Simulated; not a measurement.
# PBE/6-31G(d) (spherical functions) run of C6H14 (2-methylpentane)

Aim: the energy change on altering one bond length of C6H14 (2-methylpentane) at PBE/6-31G* (spherical functions), from 2 runs. 

The calculation is run with an electronic-structure code.

21 further runs of the same task are left out: 1 that didn't finish, 20 set aside as unsound or not needed. Runs told in other sessions of the task aren't counted.

### 1 The molecule

C6H14 has 20 atoms, charge 0, and is taken as a singlet. SMILES: `CCCC(C)C`. The coordinates come from a PBE0-D4/def2-TZVP relaxation. This is a higher conformer, about 9 kJ/mol above the lowest found by a separate search.

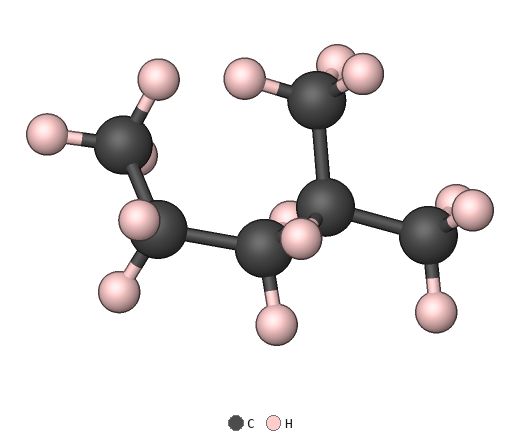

Viewed from a chosen angle; carbon dark grey, hydrogen pink.

### 2 A single-point energy at PBE/6-31G(d) (spherical functions)

Input file input.yaml:

```yaml
crystal:
  periodic: [false, false, false]
  atoms:
    - {symbol: C, position_ang: [-1.696800, -1.456100, -0.954730]}
    - {symbol: C, position_ang: [-0.689570, -1.552730, 0.181460]}
    - {symbol: C, position_ang: [0.588700, -0.737660, -0.033840]}
    - {symbol: C, position_ang: [0.610940, 0.644610, 0.617280]}
    - {symbol: C, position_ang: [1.958380, 1.313080, 0.386900]}
    - {symbol: C, position_ang: [-0.519230, 1.548750, 0.147190]}
    - {symbol: H, position_ang: [-2.015510, -0.427570, -1.134520]}
    - {symbol: H, position_ang: [-1.262970, -1.830190, -1.886390]}
    - {symbol: H, position_ang: [-2.590600, -2.049150, -0.745200]}
    - {symbol: H, position_ang: [-0.425290, -2.606150, 0.315750]}
    - {symbol: H, position_ang: [-1.160220, -1.245450, 1.122930]}
    - {symbol: H, position_ang: [1.445260, -1.296880, 0.357230]}
    - {symbol: H, position_ang: [0.772870, -0.626050, -1.110770]}
    - {symbol: H, position_ang: [0.489040, 0.494250, 1.698970]}
    - {symbol: H, position_ang: [2.123510, 1.491130, -0.680710]}
    - {symbol: H, position_ang: [2.780530, 0.690820, 0.750200]}
    - {symbol: H, position_ang: [2.016280, 2.278690, 0.895900]}
    - {symbol: H, position_ang: [-1.500980, 1.136140, 0.388040]}
    - {symbol: H, position_ang: [-0.473450, 1.698730, -0.936440]}
    - {symbol: H, position_ang: [-0.450880, 2.531730, 0.620750]}
basis:
  gaussian:
    orbitals: 6-31G_st_-spherical.json
accuracy: high
total_charge: 0
hamiltonian:
  xc: {name: PBE}
output: {orbitals: {seedname: orbitals}}
```

The basis set 6-31G* is read from a file made from the Basis Set Exchange's data (not shown).

Run with:

```console
$ dft run input.yaml --threads 1 --pin off --max-ram 3480MiB --events-out events.jsonl --progress --plain --runs-dir runs
```

Output:

```text
Warning: RAYON_NUM_THREADS=1 ignored (pool sized by the plan → 1); use --threads N
Functional definition: PBE
  name "PBE"
  parameter kappa = 0.804
  parameter beta = 0.06672455060314922
  exchange = pbe_x(kappa = kappa, mu = beta*pi^2/3)
  correlation = pbe_c(beta = beta)
2985 factors; integrals over basis functions are off by at most 1.0e-8 eV
mean field evaluation 1: about -6425.3512 eV, gradient 7.9e1 eV
mean field evaluation 2: about -6405.7857 eV, gradient 1.1e2 eV
mean field evaluation 4: about -6441.2546 eV, gradient 5.1e0 eV
mean field evaluation 8: about -6441.2935 eV, gradient 7.0e-2 eV
mean field evaluation 16: about -6441.2935 eV, gradient 4.1e-6 eV
mean field -6441.29354393 eV, -236.7131716740 hartree, gradient 4.1e-9 eV, S^2 0.000000; 0 other end points of the search recorded, 0 dependent functions left out
reference -6441.29354690 eV, -236.7131717829 hartree; 25, 25 occupied and 87, 87 virtual orbitals, 2985 factors
Total energy: -6441.29354690 eV, -236.7131717829 hartree
```

Wall time 15 s (1 thread of Arm Neoverse V2, shared host); peak memory 0.41 GiB.

### 3 The distorted shape at the same level

Input file in.yaml:

```yaml
basis:
  gaussian:
    orbitals: 6-31G_st_-spherical.json
crystal:
  periodic: [false, false, false]
  atoms:
    - {symbol: C, position_ang: [-1.761861, -1.399999, -0.815011]}
    - {symbol: C, position_ang: [-0.754631, -1.496629, 0.321179]}
    - {symbol: C, position_ang: [0.523639, -0.681559, 0.105879]}
    - {symbol: C, position_ang: [0.545879, 0.700711, 0.756999]}
    - {symbol: C, position_ang: [1.893319, 1.369181, 0.526619]}
    - {symbol: C, position_ang: [-0.584291, 1.604851, 0.286909]}
    - {symbol: H, position_ang: [-2.080571, -0.371469, -0.994801]}
    - {symbol: H, position_ang: [-1.262970, -1.830190, -1.886390]}
    - {symbol: H, position_ang: [-2.655661, -1.993049, -0.605481]}
    - {symbol: H, position_ang: [-0.490351, -2.550049, 0.455469]}
    - {symbol: H, position_ang: [-1.225281, -1.189349, 1.262649]}
    - {symbol: H, position_ang: [1.380199, -1.240779, 0.496949]}
    - {symbol: H, position_ang: [0.707809, -0.569949, -0.971051]}
    - {symbol: H, position_ang: [0.423979, 0.550351, 1.838689]}
    - {symbol: H, position_ang: [2.058449, 1.547231, -0.540991]}
    - {symbol: H, position_ang: [2.715469, 0.746921, 0.889919]}
    - {symbol: H, position_ang: [1.951219, 2.334791, 1.035619]}
    - {symbol: H, position_ang: [-1.566041, 1.192241, 0.527759]}
    - {symbol: H, position_ang: [-0.538511, 1.754831, -0.796721]}
    - {symbol: H, position_ang: [-0.515941, 2.587831, 0.760469]}
hamiltonian:
  xc: {name: PBE}
accuracy: high
output: {orbitals: {seedname: orbitals}}
```

The basis set 6-31G* is read from a file made from the Basis Set Exchange's data (not shown).

Run with:

```console
$ dft run in.yaml --threads 1 --pin off --max-ram 3480MiB --events-out events.jsonl --progress --plain --runs-dir runs
```

Output:

```text
Warning: RAYON_NUM_THREADS=1 ignored (pool sized by the plan → 1); use --threads N
[... 6 set-up lines as earlier in the session ...]
2988 factors; integrals over basis functions are off by at most 6.9e-9 eV
mean field evaluation 1: about -6425.2064 eV, gradient 7.9e1 eV
mean field evaluation 2: about -6404.6167 eV, gradient 1.2e2 eV
mean field evaluation 4: about -6440.9837 eV, gradient 5.0e0 eV
mean field evaluation 8: about -6441.0219 eV, gradient 8.0e-2 eV
mean field evaluation 16: about -6441.0219 eV, gradient 1.5e-5 eV
mean field -6441.02191533 eV, -236.7031895067 hartree, gradient 5.3e-8 eV, S^2 0.000000; 0 other end points of the search recorded, 0 dependent functions left out
reference -6441.02191833 eV, -236.7031896171 hartree; 25, 25 occupied and 87, 87 virtual orbitals, 2988 factors
Total energy: -6441.02191833 eV, -236.7031896171 hartree
```

Run time: 14 s. Hardware: 1 thread of Arm Neoverse V2, shared host; peak memory 0.41 GiB.

### 4 Outcome

At PBE/6-31G* (spherical functions):

```
                                                         quantity          value
                                        first shape: total energy  -236.71317 Eh
                                         first shape: HOMO energy       -7.00 eV
                                         first shape: LUMO energy        1.74 eV
                                       first shape: HOMO–LUMO gap        8.74 eV
                                    distorted shape: total energy  -236.70319 Eh
                                     distorted shape: HOMO energy       -7.01 eV
                                     distorted shape: LUMO energy        1.67 eV
                                   distorted shape: HOMO–LUMO gap        8.68 eV
energy change with the C1–H8 bond stretched from 1.094 to 1.258 Å       0.272 eV
```

In words: With the C1–H8 bond stretched from 1.094 to 1.258 Å the energy rises by 0.27 eV (6.3 kcal/mol). The first shape isn't relaxed at this level, so the change isn't measured from a minimum.
